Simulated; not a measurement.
# Metal on semiconductor: Si/ZnS/CoSi2, part 2 of 6

Wanted: barrier heights, local density of states and T(E) for Si/ZnS/CoSi2. The semiconductor is Si diamond(111), undoped, with its far face capped by hydrogen, and the metal is CoSi2 fluorite(111) turned by 180 degrees (type B), with ZnS wurtzite(0001) between them (whole bilayers). After relaxation the nearest pair at the metal is Si–Zn at 2.43 Å, along the normal. The common net has a side of 3.85 Å, which strains the semiconductor by -0.5 %, the layer between by +0.0 % and the metal by +1.6 %, against typed lattice constants near PBE's. The first steps treat the bulk crystals alone.

PBE DFT, plane waves, PAW files (the session's first sound run).

So far: Starting point; Layer spacing of the electrode, 6 atoms.

### Step 3. Layer spacing of the electrode, 9 atoms

System of this step: CoSi2. Symmetry: R-3m, No. 166, trigonal system. The conventional cell has a = 3.850 Å, b = 3.850 Å, c = 9.181 Å, α = 90.00°, β = 90.00°, γ = 120.00°. Nearest to Si lie 4 Co at 2.30 to 2.35 Å. Nearest to Co lie 8 Si at 2.30 to 2.35 Å. Farther neighbours are not listed.

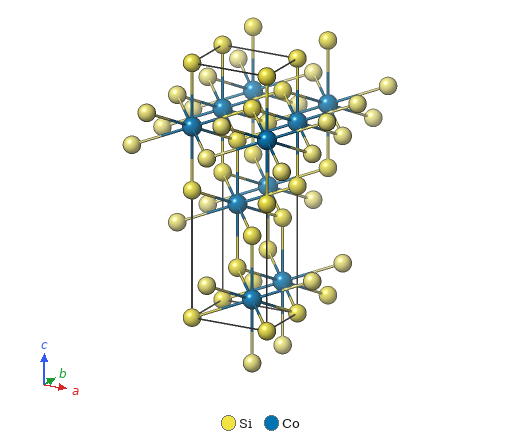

The cell of this step (silicon yellow, cobalt blue). Bonds to atoms that aren't drawn are left out. 1×2×1 cells are drawn. Some periodic images of atoms are drawn too.

The electrode is held to the junction's net and relaxed along the normal; its spacing is used for the ideal lead layers.

input.yaml reads:

```yaml
crystal:
  lattice:
    - [3.85, 0.0, 0.0]
    - [-1.925, 3.3341978046, 0.0]
    - [0.0, 0.0, 9.1810721018]
  atoms:
    - { symbol: Si, position: [0.0, 0.0, 0.0] }
    - { symbol: Co, position: [0.6666666667, 0.3333333333, 0.0833333333] }
    - { symbol: Si, position: [0.3333333333, 0.6666666667, 0.1666666667] }
    - { symbol: Si, position: [0.6666666667, 0.3333333333, 0.3333333333] }
    - { symbol: Co, position: [0.3333333333, 0.6666666667, 0.4166666667] }
    - { symbol: Si, position: [0.0, 0.0, 0.5] }
    - { symbol: Si, position: [0.3333333333, 0.6666666667, 0.6666666667] }
    - { symbol: Co, position: [0.0, 0.0, 0.75] }
    - { symbol: Si, position: [0.6666666667, 0.3333333333, 0.8333333333] }
kpoints:
  mp_grid: { grid: [12, 12, 3] }
scf:
  occupations: { method: fermi_dirac, width: 0.1 }
  max_iter: 150
hamiltonian:
  xc: pbe
relax:
  f_tol: 0.01
  max_steps: 40
  cell: { fix: [a, b, angles] }
```

Launch:

```
$ dft run input.yaml --threads 8 --pin off --max-ram 24576MiB --backend cpu --events-out ev --progress --plain --runs-dir out
```

Numbers of over 12 decimals in the logs are rounded to 6 here.

The log of the run:

```text
[...]
Crystal: 9 atoms, lattice volume = 117.854 Å³
Basis set: ecut = 420 eV, 2287 PW (Γ), exchange–correlation on 54×54×128 points (8 copies of the dense FFT grid, shifted against one another)
Bands: 47, of which v1, the nominal top of the filled ones, is band 38 counted from 1 (37 counted from 0)
Symmetry: 36 space group operations
[...]
k-points: 50 of 432
[...]
SCF iter   1: F=—  HF=-19197.523309 eV  |F-HF|=—  |Δ(HF+E_count)|=         —  Δρ=4.17e-3  dr2=2.19e-2  ethr=1.77e-3  ⟨swp⟩=7.4  Hψ=9904  notcnv=0  defer=7
[...]
SCF iter   9: F=-19197.523404 eV  HF=-19197.523404 eV  |F-HF|=2.95e-8  |Δ(HF+E_count)|=   4.98e-9  Δρ=6.49e-6  dr2=3.42e-8  ethr=1.33e-10  ⟨swp⟩=3.9  Hψ=6795  notcnv=0
SCF 1 converged in 9 iterations: F = -19197.523404 eV  dr2 = 3.42e-8
[...]
relax step   1: F+E_penalty+E_count = -19197.52340362 eV  Δ(F+E_penalty+E_count) = +0.000e0 eV  max|allowed force component| = 2.697e-1 eV/Å  Δτ_max = 0.0000 Å  P = -3.278 GPa  Ω = 117.854 Å³  fix = [a, b, alpha, beta, gamma]  reactions: a -5.923, b -5.923 GPa  (9 SCF iters, dr2 threshold 1.00e-7 eV, accepted)
Crystal: 9 atoms, lattice volume = 117.881 Å³
[...]
SCF iter   6: F=-19197.535088 eV  HF=-19197.535088 eV  |F-HF|=2.69e-10  |Δ(HF+E_count)|=   1.38e-9  Δρ=1.19e-6  dr2=1.47e-9  ethr=1.62e-11  ⟨swp⟩=1.6  Hψ=6213  notcnv=0
SCF 2 converged in 6 iterations: F = -19197.535088 eV  dr2 = 1.47e-9
relax step   2: F+E_penalty+E_count = -19197.53508818 eV  Δ(F+E_penalty+E_count) = -1.168e-2 eV  max|allowed force component| = 1.660e-1 eV/Å  Δτ_max = 0.0088 Å  P = -3.378 GPa  Ω = 117.881 Å³  energy of the carried Pulay correction = -1.129e-5 eV  fix = [a, b, alpha, beta, gamma]  reactions: a -5.645, b -5.645 GPa  (6 SCF iters, dr2 threshold 9.00e-7 eV, accepted)
Crystal: 9 atoms, lattice volume = 117.811 Å³
[...]
SCF iter   6: F=-19197.542336 eV  HF=-19197.542336 eV  |F-HF|=1.46e-9  |Δ(HF+E_count)|=  4.51e-10  Δρ=2.06e-6  dr2=5.71e-9  ethr=5.36e-11  ⟨swp⟩=1.9  Hψ=7048  notcnv=0
SCF 3 converged in 6 iterations: F = -19197.542336 eV  dr2 = 5.71e-9
relax step   3: F+E_penalty+E_count = -19197.54233613 eV  Δ(F+E_penalty+E_count) = -7.248e-3 eV  max|allowed force component| = 2.074e-3 eV/Å  Δτ_max = 0.0149 Å  P = -3.330 GPa  Ω = 117.811 Å³  energy of the carried Pulay correction = +1.873e-5 eV  fix = [a, b, alpha, beta, gamma]  reactions: a -5.082, b -5.082 GPa  (6 SCF iters, dr2 threshold 9.00e-7 eV, accepted)
[...]
relax step   4: F+E_penalty+E_count = -19197.54232639 eV  Δ(F+E_penalty+E_count) = +9.740e-6 eV  max|allowed force component| = 6.822e-5 eV/Å  Δτ_max = 0.0004 Å  P = -3.448 GPa  Ω = 117.895 Å³  energy of the carried Pulay correction = -1.722e-5 eV  fix = [a, b, alpha, beta, gamma]  reactions: a -5.139, b -5.139 GPa  (6 SCF iters, dr2 threshold 7.69e-8 eV, accepted)
[...]
relax step   5: F+E_penalty+E_count = -19197.54234238 eV  Δ(F+E_penalty+E_count) = -1.599e-5 eV  max|allowed force component| = 2.090e-4 eV/Å  Δτ_max = 0.0002 Å  P = -3.411 GPa  Ω = 117.869 Å³  energy of the carried Pulay correction = -6.120e-6 eV  fix = [a, b, alpha, beta, gamma]  reactions: a -5.119, b -5.119 GPa  (6 SCF iters, dr2 threshold 1.08e-8 eV, accepted)
[...]
SCF iter   1: F=—  HF=-19197.542385 eV  |F-HF|=—  |Δ(HF+E_count)|=         —  Δρ=2.41e-6  dr2=2.78e-9  ethr=4.56e-6  ⟨swp⟩=2.9  Hψ=14643  notcnv=0
eigensolver tolerance schedule: the retry pair's looser diagonalisation over-reported the residual by 1229361.34 of it (diagonalisation noise at an unbounded share of the residual, at the tolerance the schedule requests for it); recorded, not acted on — ethr = c·dr2/N_el stays at c = 1.0e-1
SCF iter   2: F=—  HF=-19197.542347 eV  |F-HF|=—  |Δ(HF+E_count)|=   3.81e-5  Δρ=1.70e-6  dr2=1.26e-9  ethr=3.71e-12  ⟨swp⟩=4.2  Hψ=7132  notcnv=0
[...]
SCF iter   9: F=-19197.542347 eV  HF=-19197.542347 eV  |F-HF|=3.64e-12  |Δ(HF+E_count)|=  3.64e-12  Δρ=2.42e-8  dr2=2.60e-13  ethr=1.00e-12  ⟨swp⟩=1.1  Hψ=4941  notcnv=0
SCF 6 converged in 9 iterations: F = -19197.542347 eV  dr2 = 2.60e-13
relax step   6: F+E_penalty+E_count = -19197.54234711 eV  Δ(F+E_penalty+E_count) = -4.734e-6 eV  max|allowed force component| = 2.076e-4 eV/Å  Δτ_max = 0.0000 Å  P = -3.412 GPa  Ω = 117.869 Å³  fix = [a, b, alpha, beta, gamma]  reactions: a -5.119, b -5.119 GPa  stress off target by 3.74e-3 GPa on what of the cell is left free  SCF on the basis re-selected at this cell (its energy is not comparable with the rows above)  (9 SCF iters)
basis re-selected at this cell: Δ(F+E_penalty+E_count) = -4.734e-6 eV, ΔP = -0.000 GPa vs the last step (what re-selecting the basis moved, of the pressure what is left beyond the Pulay correction that the steps carried, after the strain that the cell walked since its last selection, with what the two solves' SCF thresholds leave and, on support functions, any second-order correction that the steps lacked; it is no m [...]
SCF converged after 9 iterations
Free energy (F): -19197.542347 eV
[...]
Internal energy: -19197.442002 eV  (E = F + TS)
E sigma→0 (E₀):  -19197.492175 eV
Entropy (-TS):   -0.100345 eV (-11.149 meV/atom)
Fermi energy:    12.514050 eV
[...]
--- Forces (eV/Å), atoms counted from 1 ---
  atom   1  Si    -0.00000000    -0.00000000    -0.00020755
  atom   2  Co     0.00000000     0.00000000     0.00000000
  atom   3  Si     0.00000000     0.00000000     0.00020755
  atom   4  Si    -0.00000000    -0.00000000    -0.00020755
  atom   5  Co    -0.00000000     0.00000000     0.00000000
  atom   6  Si     0.00000000     0.00000000     0.00020755
  atom   7  Si    -0.00000000    -0.00000000    -0.00020755
  atom   8  Co     0.00000000     0.00000000     0.00000000
  atom   9  Si     0.00000000     0.00000000     0.00020755
  max |Σ_I F_I| component: 4.93e-17 eV/Å
--- Stress (GPa, compression-positive) ---
       -5.119129       0.000000      -0.000000
        0.000000      -5.119129      -0.000000
       -0.000000      -0.000000       0.003737
  P = ⅓ Tr σ = -3.4115 GPa (-34.115 kbar)
--- Relaxed structure (5 steps of the walk, 5 accepted, 1 SCFs on fresh bases) ---
[...]
cell:  # Å, volume = 117.8686 Å³
    - [3.850000, 0, 0]
    - [-1.925000, 3.334198, 0]
    - [0, 0, 9.182185]
  atoms:
    - { symbol: Si, position: [0, 0, 0.00255614] }
    - { symbol: Co, position: [0.666667, 0.333333, 0.083333] }
    - { symbol: Si, position: [0.333333, 0.666667, 0.164111] }
    - { symbol: Si, position: [0.666667, 0.333333, 0.335889] }
    - { symbol: Co, position: [0.333333, 0.666667, 0.416667] }
    - { symbol: Si, position: [0, 0, 0.497444] }
    - { symbol: Si, position: [0.333333, 0.666667, 0.669223] }
    - { symbol: Co, position: [0, 0, 0.750000] }
    - { symbol: Si, position: [0.666667, 0.333333, 0.830777] }
```

The job ended after 11 s (8 threads of Arm Neoverse V2, shared host; peak memory 0.71 GiB).

This run has no spin polarisation, although Co can carry a moment.

Step by step:

```
step  energy less that of the first step (eV)  largest force component (eV/Å)  pressure (GPa)  volume (Å³)
   1                                   0.0000                          0.2697           -3.28       117.85
   2                                  -0.0117                          0.1660           -3.38       117.88
   3                                  -0.0189                          0.0021           -3.33       117.81
   4                                  -0.0189                          0.0001           -3.45       117.89
   5                                  -0.0189                          0.0002           -3.41       117.87
  6*                                  -0.0189                          0.0002           -3.41       117.87
```

Relaxation steps marked * repeat the geometry before them on a plane-wave basis chosen anew for their cell, so energy and pressure can jump there.

Forces are held to the 36 operations that the run works with; a distortion that breaks them can't arise in this run.

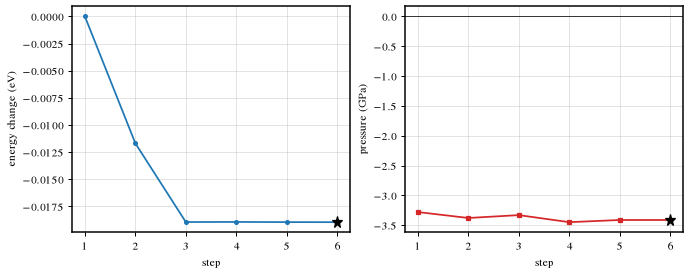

Energy and pressure along the relaxation. Stars mark steps on a basis chosen anew.

```
conventional cell, symmetrised  before  after  change
                         a (Å)   3.850  3.850  +0.0 %
                         b (Å)   3.850  3.850  +0.0 %
                         c (Å)   9.181  9.182  +0.0 %
              volume (Å³/atom)   13.09  13.10  +0.0 %
```

The atoms that moved most (Å, as changes of fractional coordinates times the final cell):

```
atom     dx     dy      dz  length
 Si4  0.000  0.000   0.023   0.023
 Si7  0.000  0.000   0.023   0.023
 Si1  0.000  0.000   0.023   0.023
 Si3  0.000  0.000  -0.023   0.023
 Si6  0.000  0.000  -0.023   0.023
 Si9  0.000  0.000  -0.023   0.023
```

This step gave:

```yaml
free_energy: -19197.5423 eV
fermi_energy: 12.51 eV
pressure: -3.412 GPa
```

The relaxation ends with a largest force component of 2.1e-4 eV/Å.

[end of part 2 of 6]

[Logs are printed without paths, hosts, clocks, repeated set-up lines and the standing remarks that a program may print on its own settings, such as how far it seeks lower states.]

[Hosts, paths, dates, database ids (printed as entryN), source tags and the programs' standing remarks are cut or masked in the printed files.]
